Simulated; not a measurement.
## Electronic structure of CH4BrClSi in real space

Input

```
crystal:
  periodic: [false, false, false]
  atoms:
    - {symbol: C, position_ang: [-0.267997, 0.986400, 0.127643]}
    - {symbol: Si, position_ang: [0.310109, -0.733185, -0.226724]}
    - {symbol: Cl, position_ang: [1.639129, -1.329819, 1.214605]}
    - {symbol: Br, position_ang: [-1.419281, -2.119499, -0.233769]}
    - {symbol: H, position_ang: [-0.974997, 1.309721, -0.639722]}
    - {symbol: H, position_ang: [-0.762764, 1.029072, 1.099653]}
    - {symbol: H, position_ang: [0.583095, 1.671679, 0.136400]}
    - {symbol: H, position_ang: [0.984805, -0.871372, -1.533984]}
basis:
  gaussian: {orbitals: def2-TZVPP}
hamiltonian: {xc: pbe0, dispersion: d4}
output: {orbitals: {seedname: orbitals}}
```

Launched as:

```sh
dft run in.yaml --threads 4 --pin off --events-out ev --progress --plain --max-ram 10444MiB
```

Geometry: PBE0-D4/def2-TZVP.

Method: RKS PBE0-D4/def2-TZVPP.

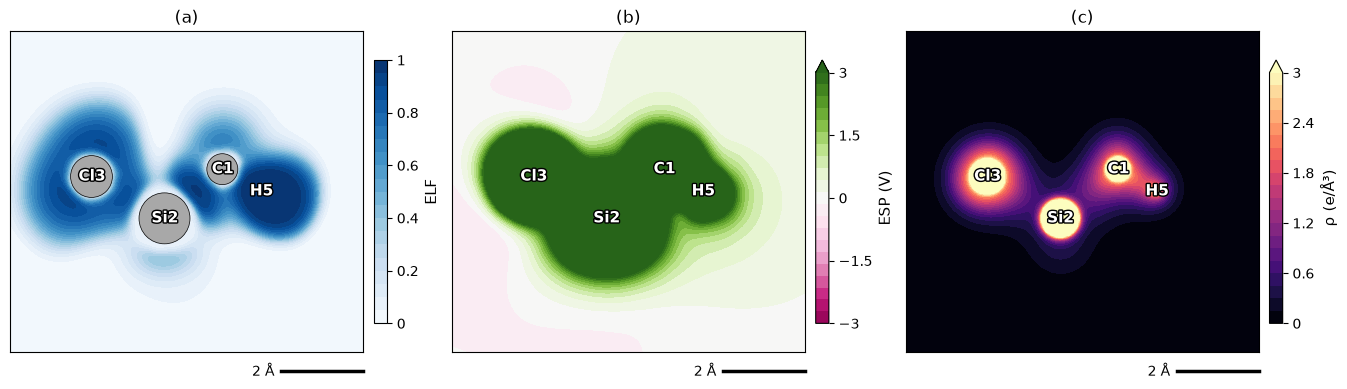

Figure 1. (a) ELF; (b) molecular electrostatic potential; (c) electron density on the plane of atoms C1, Si2 and Cl3. Grey discs cover the atomic cores in the ELF map.

What does the map show?

The section cuts through C, Si, Cl and H sites. C–Si (1.85 Å): the density is about 1 e/Å³ at the midpoint; the ELF peaks at about 0.95 between the atoms, as expected for a shared electron pair. Si–Cl (2.05 Å): ρ is about 0.92 e/Å³ halfway; the ELF peaks at about 0.85 between the atoms: a shared but strongly polarised pair. C–H (1.09 Å): the density is about 2 e/Å³ at the midpoint; the ELF climbs to about 1 towards the hydrogen, as it does in any bond to H; a covalent bond by its length. The ELF also peaks beside Cl3, away from the bonds: lone-pair regions. In this plane, outside the dense part of the molecule, the potential is most negative (−0.4 V) near Cl3.

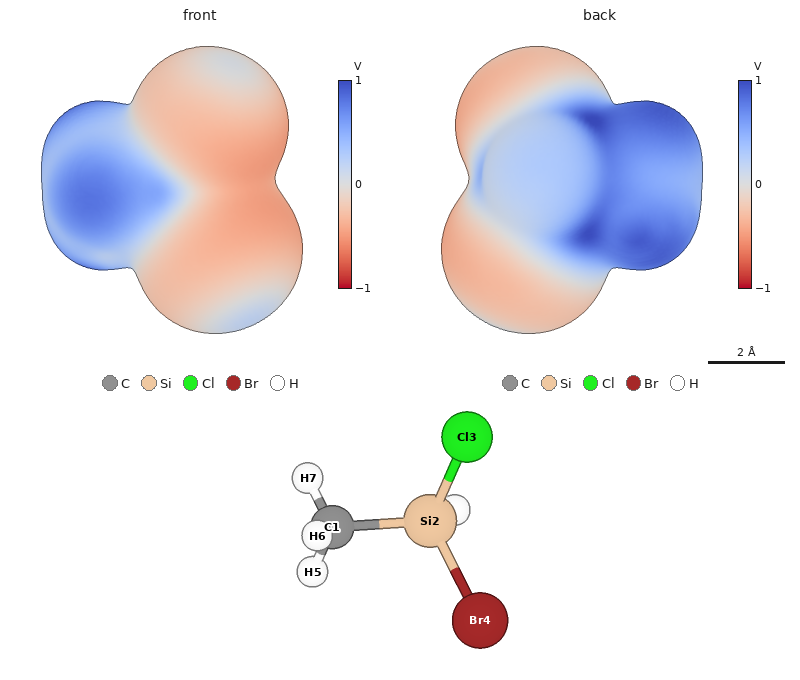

Figure 2. The electrostatic potential painted on the density surface at 0.001 e/bohr³, seen from the front and from behind; the colour scale runs from red (negative) to blue (positive). The bare structure is drawn below in the same view.

Describe the electrostatic potential map.

The most negative region (about −0.5 V) lies over Cl3 and Br4, the most positive (about +1.0 V) over Si2 and H5. Br4 shows a σ-hole: about +0.2 V at the tip opposite its bond, against about −0.3 V on its flanks.

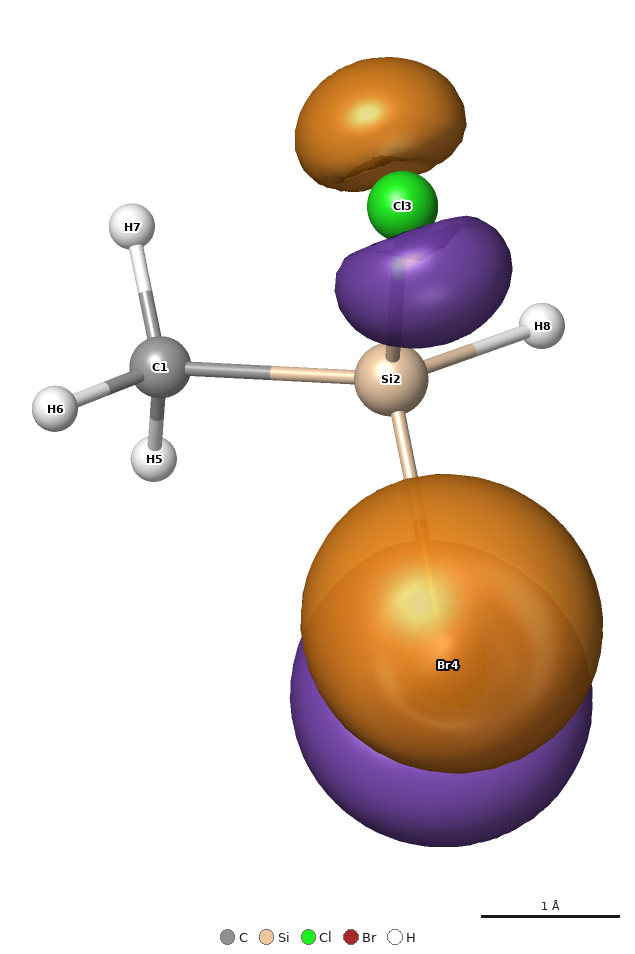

Figure 3. The HOMO−1 at ±0.15 Å⁻³ᐟ² (orange and purple are the two phases), seen at a tilt.

Describe this orbital and give its energy.

Its weight (Hirshfeld) is mainly on Br4 (about 80 %) and Cl3 (about 15 %); largely a lone pair of Br4. Its energy is −8.62 eV.

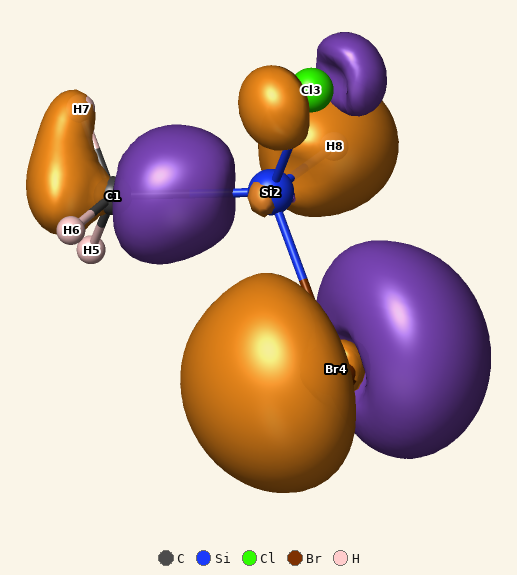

Figure 4. The HOMO at ±0.1 Å⁻³ᐟ² (orange and purple are the two phases), seen at a tilt.

Describe this orbital and give its energy.

Its weight (Hirshfeld) is mainly on Br4 (about 70 %), Si2 (about 10 %), C1 (about 10 %) and H8 (about 5 %); largely a lone pair of Br4. Its energy is −8.49 eV.

Cost: a run of the PBE0-D4/def2-TZVPP single point behind this (8 atoms in its input) took 2.4 s of wall time on 4 threads of Intel Xeon Platinum 8488C. The host was shared, and the program was a development build.
